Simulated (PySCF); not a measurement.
# C$_{18}$H$_{16}$Ge: NMR shielding calculation

- system: C$_{18}$H$_{16}$Ge, SMILES [CH3][Ge]1([CH3])[CH]=c2c(c3ccccc3c3ccccc23)=[CH]1
- method: GIAO KT3/cc-pVDZ NMR shielding, non-relativistic, gas phase (PySCF 2.14.0)

The geometry comes from this level: GFN2-xTB. Figures and captions count atoms from 1; the log counts them from 0 in places.

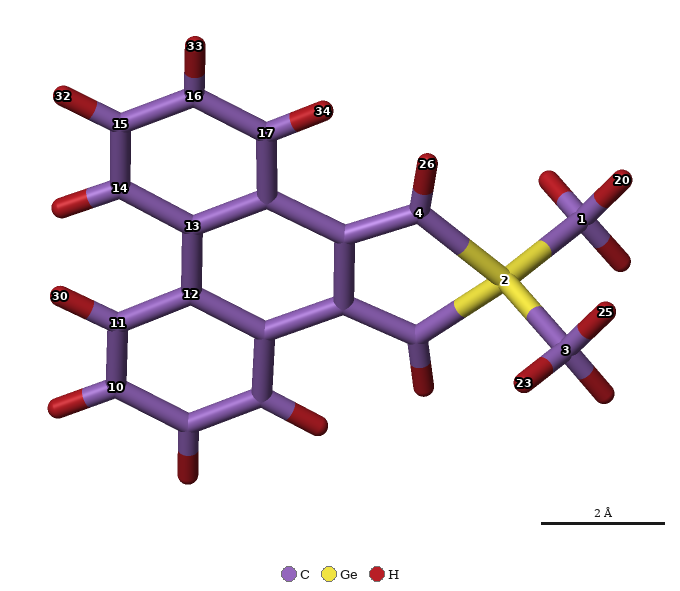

The structure as given in the input (stick view, seen at a tilt; atoms are numbered from 1 in the order of the input). Sticks mark near contacts.

**Input file**
```
{"job": {"kind": "nmr", "basis": "cc-pVDZ", "pop": false, "xc": "KT3", "scf": {"guess": "atom"}}, "charge": 0, "multiplicity": 1}
C      4.154111     0.145040    -1.670760
Ge     3.041286    -0.321914    -0.089512
C      4.183947    -1.028221     1.377301
C      1.785356     1.067840     0.457711
C      0.514836     0.641184     0.305740
C      0.342648    -0.730974    -0.220140
C     -1.007469    -1.250196    -0.406978
C     -1.205774    -2.541766    -0.901591
C     -2.467563    -3.062496    -1.089116
C     -3.574391    -2.288892    -0.780363
C     -3.400403    -1.011773    -0.290691
C     -2.131229    -0.460963    -0.092225
C     -1.961005     0.896901     0.428130
C     -3.060556     1.698501     0.746895
C     -2.913244     2.978299     1.237871
C     -1.643947     3.499290     1.427496
C     -0.544633     2.728216     1.119679
C     -0.671130     1.429299     0.621315
C      1.474120    -1.412187    -0.493942
H      4.886756     0.900518    -1.404252
H      3.531778     0.531418    -2.471212
H      4.679505    -0.733636    -2.031871
H      3.577503    -1.280479     2.240868
H      4.708584    -1.919798     1.048183
H      4.917436    -0.284508     1.672825
H      2.030931     2.045553     0.831416
H     -0.353585    -3.155655    -1.146422
H     -2.589192    -4.064782    -1.473203
H     -4.571169    -2.681102    -0.920997
H     -4.284155    -0.439165    -0.061254
H     -4.062814     1.325833     0.612106
H     -3.786810     3.568082     1.473182
H     -1.514548     4.500390     1.811753
H      0.436944     3.147235     1.272347
H      1.471020    -2.415561    -0.880070
```

The first line tells a small driver script what to run in PySCF; the rest is the geometry in Å.

Run on 1 CPU thread, shared host.

Launched with:
```bash
OMP_NUM_THREADS=1 python <driver script> task.json out
```

**Log**
```
final grid: 269848 points
cycle   1  E = -2791.0686816736  dE =  5.998e+00  |g| = 1.913e+00  |ddm| = 1.878e+01
cycle   2  E = -2790.2591086115  dE =  8.096e-01  |g| = 2.495e+00  |ddm| = 1.115e+01
cycle   3  E = -2792.0949490065  dE = -1.836e+00  |g| = 5.086e-01  |ddm| = 6.254e+00
cycle   4  E = -2792.1350871408  dE = -4.014e-02  |g| = 3.572e-01  |ddm| = 1.263e+00
cycle   5  E = -2792.1694644104  dE = -3.438e-02  |g| = 6.206e-02  |ddm| = 5.850e-01
cycle   6  E = -2792.1699623383  dE = -4.979e-04  |g| = 4.388e-02  |ddm| = 1.665e-01
cycle   7  E = -2792.1705135813  dE = -5.512e-04  |g| = 1.059e-02  |ddm| = 8.197e-02
cycle   8  E = -2792.1705444318  dE = -3.085e-05  |g| = 3.974e-03  |ddm| = 2.383e-02
cycle   9  E = -2792.1705474575  dE = -3.026e-06  |g| = 1.891e-03  |ddm| = 9.245e-03
cycle  10  E = -2792.1705488574  dE = -1.400e-06  |g| = 4.732e-04  |ddm| = 3.641e-03
cycle  11  E = -2792.1705481232  dE =  7.341e-07  |g| = 2.766e-04  |ddm| = 1.375e-03
cycle  12  E = -2792.1705478762  dE =  2.471e-07  |g| = 4.136e-05  |ddm| = 7.481e-04
converged SCF energy = -2792.1705478762

GIAO shielding tensors (ppm)
atom      isotropic    diamagn.    paramagn.     s11        s22        s33       span
  0 C      196.041     245.408     -49.367    189.390    192.317    206.416     17.026
  1 Ge    1536.646    2763.656   -1227.009   1516.780   1523.489   1569.670     52.890
  2 C      196.057     245.256     -49.199    189.425    192.328    206.418     16.993
  3 C       76.993     263.820    -186.827     -0.093     56.231    174.842    174.936
  4 C       57.239     251.999    -194.760    -33.437     61.575    143.579    177.016
  5 C       57.235     252.100    -194.865    -33.460     61.571    143.593    177.052
  6 C       73.951     250.744    -176.793      2.556     43.014    176.284    173.728
  7 C       79.379     255.797    -176.418    -10.333     68.736    179.733    190.066
  8 C       78.295     250.918    -172.623    -13.472     70.036    178.321    191.793
  9 C       77.639     250.512    -172.873    -14.546     69.557    177.906    192.452
 10 C       82.666     249.815    -167.149     -5.608     69.808    183.799    189.408
 11 C       73.918     247.204    -173.286      4.413     41.384    175.956    171.543
 12 C       73.934     247.149    -173.215      4.444     41.376    175.980    171.536
 13 C       82.690     249.782    -167.091     -5.612     69.883    183.800    189.412
 14 C       77.675     250.374    -172.699    -14.496     69.538    177.984    192.480
 15 C       78.359     250.809    -172.450    -13.396     70.107    178.366    191.762
 16 C       79.429     255.559    -176.130    -10.240     68.719    179.807    190.046
 17 C       73.982     250.610    -176.629      2.553     43.082    176.310    173.757
 18 C       77.024     263.830    -186.806     -0.010     56.251    174.832    174.843
 19 H       31.221      28.684       2.536     26.405     28.370     38.887     12.483
 20 H       31.488      33.529      -2.041     26.089     29.278     39.096     13.006
 21 H       31.220      28.743       2.477     26.400     28.372     38.888     12.488
 22 H       31.490      33.221      -1.731     26.089     29.284     39.097     13.008
 23 H       31.219      28.615       2.604     26.398     28.370     38.889     12.490
 24 H       31.222      28.547       2.675     26.405     28.371     38.890     12.485
 25 H       25.147      40.272     -15.124     21.983     22.694     30.766      8.782
 26 H       24.191      39.759     -15.568     18.948     23.419     30.205     11.257
 27 H       24.883      28.805      -3.922     21.678     25.162     27.809      6.131
 28 H       24.834      26.680      -1.846     21.608     25.286     27.607      5.999
 29 H       24.212      36.148     -11.936     18.780     24.203     29.652     10.872
 30 H       24.211      36.172     -11.961     18.779     24.202     29.650     10.871
 31 H       24.842      26.608      -1.766     21.617     25.291     27.618      6.001
 32 H       24.885      28.672      -3.787     21.680     25.167     27.809      6.129
 33 H       24.199      39.674     -15.476     18.954     23.428     30.213     11.258
 34 H       25.150      40.363     -15.213     21.983     22.699     30.767      8.783
```

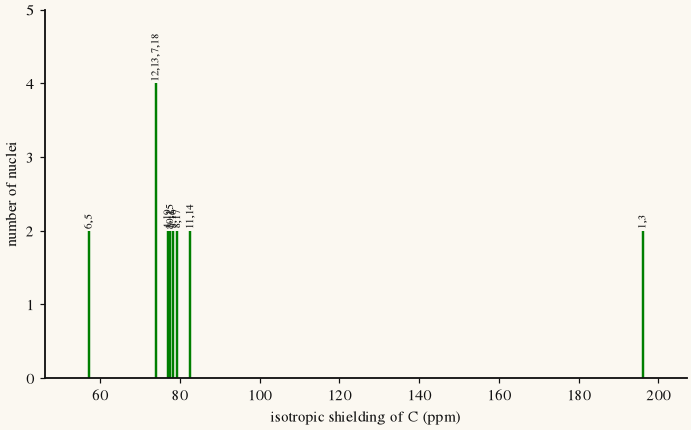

Isotropic shieldings of the carbon nuclei in this fixed geometry, labelled by atom number; shielding grows to the right, so chemical shift grows to the left. The least shielded is C6 (57.2 ppm), the most shielded C3 (196.1 ppm).

**Key numbers**

- outcome: converged
- total energy: −2792.170548 hartree
- HOMO: −4.72 eV
- LUMO: −2.56 eV
- dipole moment: 0.70 D
- isotropic shielding, C: 57.2 to 196.1 ppm
- isotropic shielding, Ge: 1536.6 ppm
- isotropic shielding, H: 24.2 to 31.5 ppm
- wall time: 52 s
- peak memory: 0.71 GiB

**Notes**

Settings chosen away from the usual ones: KT3/cc-pVDZ; guess atom. Spin–orbit coupling is left out, which matters for the heavy atoms.

Hardware used: one thread of Arm Neoverse V2. The machine was shared with other jobs.
